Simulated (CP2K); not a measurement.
# C2F6 (hexafluoroethane): PM3

Aim: the energy change on altering one bond length of C2F6 (hexafluoroethane) at PM3, from 2 runs. 

The results are computed with CP2K 2026.2.

4 further runs of the same task are left out: 4 set aside as unsound or not needed.

## 1. The structure to begin with

C2F6 has 8 atoms, charge 0, and is taken as a singlet. SMILES: `FC(F)(F)C(F)(F)F`. The shape is that of a PBE0-D4/def2-TZVP optimisation.

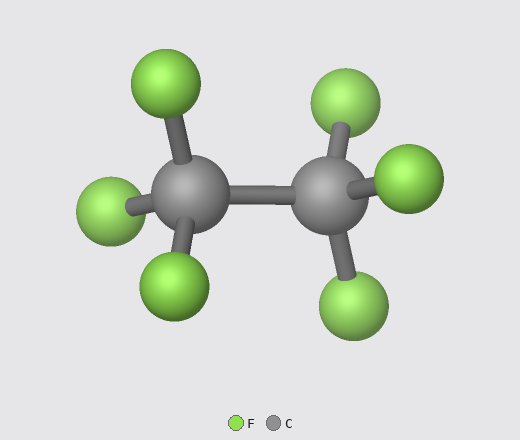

Viewed from a chosen angle; fluorine green, carbon grey.

## 2. A single-point energy at PM3

qs.inp

```
&FORCE_EVAL
  METHOD QS
  &DFT
    CHARGE 0
    MULTIPLICITY 1
    &QS
      METHOD PM3
      EPS_DEFAULT 1.0E-10
      &SE
        &COULOMB
          CUTOFF [angstrom] 50
          RC_RANGE [angstrom] 0
        &END COULOMB
        &EXCHANGE
          CUTOFF [angstrom] 50
          RC_RANGE [angstrom] 0
        &END EXCHANGE
      &END SE
    &END QS
    &POISSON
      PERIODIC NONE
      POISSON_SOLVER ANALYTIC
    &END POISSON
    &SCF
      SCF_GUESS ATOMIC
      EPS_SCF 1.0E-06
      MAX_SCF 80
      ADDED_MOS 8
      &DIAGONALIZATION
        ALGORITHM STANDARD
      &END DIAGONALIZATION
      &MIXING
        METHOD DIRECT_P_MIXING
        ALPHA 0.4
      &END MIXING
    &END SCF
    &PRINT
      &MOMENTS
        PERIODIC F
        REFERENCE COM
        MAX_MOMENT 1
      &END MOMENTS
      &MO ON
        ENERGIES T
        OCCUPATION_NUMBERS T
        NDIGITS 6
        &EACH
          QS_SCF 0
        &END EACH
        ADD_LAST NUMERIC
      &END MO
      &HIRSHFELD OFF
      &END HIRSHFELD
    &END PRINT
  &END DFT
  &SUBSYS
    &CELL
      ABC [angstrom] 11.2 11 10.3
      PERIODIC NONE
    &END CELL
    &COORD
      F      6.664785     4.731210     6.302250
      C      6.261865     5.101170     5.095340
      F      7.195285     5.859750     4.539330
      F      6.077775     4.021860     4.349030
      C      4.936545     5.895740     5.205140
      F      5.122215     6.978140     5.946610
      F      4.530535     6.260670     3.997750
      F      4.004715     5.139220     5.766560
    &END COORD
  &END SUBSYS
&END FORCE_EVAL

&GLOBAL
  PROJECT qs
  RUN_TYPE ENERGY
  PRINT_LEVEL MEDIUM
&END GLOBAL
```

The run is started by

```bash
$ OMP_NUM_THREADS=1 cp2k.psmp qs.inp > qs.out
```

The log of the run:

```text
CP2K| version string:                                       CP2K version 2026.2
[...]
 GLOBAL| Method name                                                        CP2K
[...]
 GLOBAL| Run type                                                         ENERGY
[...]
 *** WARNING in qs_environment.F:2210 :: More added MOs requested than     ***
 *** available. The full set of unoccupied MOs will be used. Use           ***
 *** 'ADDED_MOS -1' to always use all available MOs and to get rid of this ***
[...]
                             - Atoms:                                          8
[...]
                             - Spherical basis functions:                     32
[...]
 Number of electrons:                                                         50
[...]
     1 P_Mix/Diag. 0.40E+00    0.0     0.50914752       -99.4711955154 -9.95E+01
[...]
    15 DIIS/Diag.  0.74E-07    0.0     0.00000014      -105.8692982408 -6.65E-12
  *** SCF run converged in    15 steps ***
  Core-core repulsion energy [eV]:                           5958.19200840566918
  Core Hamiltonian energy [eV]:                             -4968.60076984120133
  Two-electron integral energy [eV]:                        -7740.88270323687266
  Electronic energy [eV]:                                   -8839.04212145963902
  Total energy [eV]:                                        -2880.85011305396802
  Atomic reference energy [eV]:                              2867.29871755776276
  Heat of formation [kcal/mol]:                              -312.50262878875412
[...]
 SE_DIPOLE| Moment [Debye]          0.00011804       0.00017112       0.00014236
 SE_DIPOLE| Derivative [a.u.]       0.00000000       0.00000000       0.00000000
 ENERGY| Total FORCE_EVAL ( QS ) energy [hartree]           -105.869298240774981
[...]
```

It took 2 s on 1 thread of AMD EPYC (Zen 3), shared host; peak memory 0.18 GiB.

## 3. The distorted shape at the same level

job.inp

```
&GLOBAL
    PROJECT_NAME job
    RUN_TYPE ENERGY
    PRINT_LEVEL MEDIUM
&END GLOBAL
&FORCE_EVAL
    METHOD Quickstep
    &DFT
        CHARGE 0
        MULTIPLICITY 1
        &QS
            METHOD PM3
            EPS_DEFAULT 1.0E-10
            &SE
                &COULOMB
                    CUTOFF [angstrom] 50
                    RC_RANGE [angstrom] 0
                &END COULOMB
                &EXCHANGE
                    CUTOFF [angstrom] 50
                    RC_RANGE [angstrom] 0
                &END EXCHANGE
            &END SE
        &END QS
        &POISSON
            PERIODIC NONE
            POISSON_SOLVER ANALYTIC
        &END POISSON
        &SCF
            SCF_GUESS ATOMIC
            EPS_SCF 1.0E-06
            MAX_SCF 80
            ADDED_MOS 8
            &DIAGONALIZATION
                ALGORITHM STANDARD
            &END DIAGONALIZATION
            &MIXING
                METHOD DIRECT_P_MIXING
                ALPHA 0.4
            &END MIXING
        &END SCF
        &PRINT
            &MOMENTS
                PERIODIC F
                REFERENCE COM
                MAX_MOMENT 1
            &END MOMENTS
            &MO ON
                ENERGIES T
                OCCUPATION_NUMBERS T
                NDIGITS 6
                &EACH
                    QS_SCF 0
                &END EACH
                ADD_LAST NUMERIC
            &END MO
            &HIRSHFELD OFF
            &END HIRSHFELD
        &END PRINT
    &END DFT
    &SUBSYS
        &CELL
            ABC [angstrom] 11.2 11.5 10.3
            PERIODIC NONE
        &END CELL
        &COORD
            F      6.664785     5.251043     6.313192
            C      6.261865     5.621003     5.106282
            F      7.195285     6.379583     4.550272
            F      5.985728     4.002027     3.986809
            C      4.936545     6.415573     5.216082
            F      5.122215     7.497973     5.957552
            F      4.530535     6.780503     4.008692
            F      4.004715     5.659053     5.777502
        &END COORD
    &END SUBSYS
&END FORCE_EVAL
```

The run is started by

```bash
$ OMP_NUM_THREADS=1 cp2k.psmp -i job.inp > job.out 2>&1
```

The log of the run:

```text
CP2K| version string:                                       CP2K version 2026.2
[...]
 GLOBAL| Method name                                                        CP2K
[...]
 GLOBAL| Run type                                                         ENERGY
[...]
 *** WARNING in qs_environment.F:2210 :: More added MOs requested than     ***
 *** available. The full set of unoccupied MOs will be used. Use           ***
 *** 'ADDED_MOS -1' to always use all available MOs and to get rid of this ***
[...]
                             - Atoms:                                          8
[...]
                             - Spherical basis functions:                     32
[...]
 Number of electrons:                                                         50
[...]
     1 P_Mix/Diag. 0.40E+00    0.0     0.68721598       -99.7634032016 -9.98E+01
[...]
    20 DIIS/Diag.  0.15E-06    0.0     0.00000017      -105.7285439305 -5.29E-12
  *** SCF run converged in    20 steps ***
  Core-core repulsion energy [eV]:                           5718.57423417816699
  Core Hamiltonian energy [eV]:                             -4962.83499998381194
  Two-electron integral energy [eV]:                        -7265.51845536270866
  Electronic energy [eV]:                                   -8595.59422766516582
  Total energy [eV]:                                        -2877.01999348699883
  Atomic reference energy [eV]:                              2867.29871755776276
  Heat of formation [kcal/mol]:                              -224.17796631482176
[...]
 SE_DIPOLE| Moment [Debye]         -0.35212077      -1.48665800      -1.05751119
 SE_DIPOLE| Derivative [a.u.]       0.00000000       0.00000000       0.00000000
 ENERGY| Total FORCE_EVAL ( QS ) energy [hartree]           -105.728543930477514
[...]
```

Wall time 1.9 s (1 thread of AMD EPYC (Zen 3), shared host); peak memory 0.18 GiB.

## 4. Outcome

Level: PM3.

| quantity | value |
| --- | --- |
| first shape: total energy | -105.86930 Eh |
| first shape: dipole moment | 0.00 D |
| first shape: HOMO energy | -14.32 eV |
| first shape: LUMO energy | -0.55 eV |
| first shape: HOMO–LUMO gap | 13.77 eV |
| first shape: heat of formation | -312.5 kcal/mol |
| distorted shape: total energy | -105.72854 Eh |
| distorted shape: dipole moment | 1.86 D |
| distorted shape: HOMO energy | -13.68 eV |
| distorted shape: LUMO energy | -3.04 eV |
| distorted shape: HOMO–LUMO gap | 10.64 eV |
| distorted shape: heat of formation | -224.2 kcal/mol |
| energy change with the C2–F4 bond stretched from 1.325 to 1.988 Å | 3.830 eV |

With the C2–F4 bond stretched from 1.325 to 1.988 Å the energy rises by 3.83 eV (88 kcal/mol). The first shape isn't relaxed at this level, so the change isn't measured from a minimum.
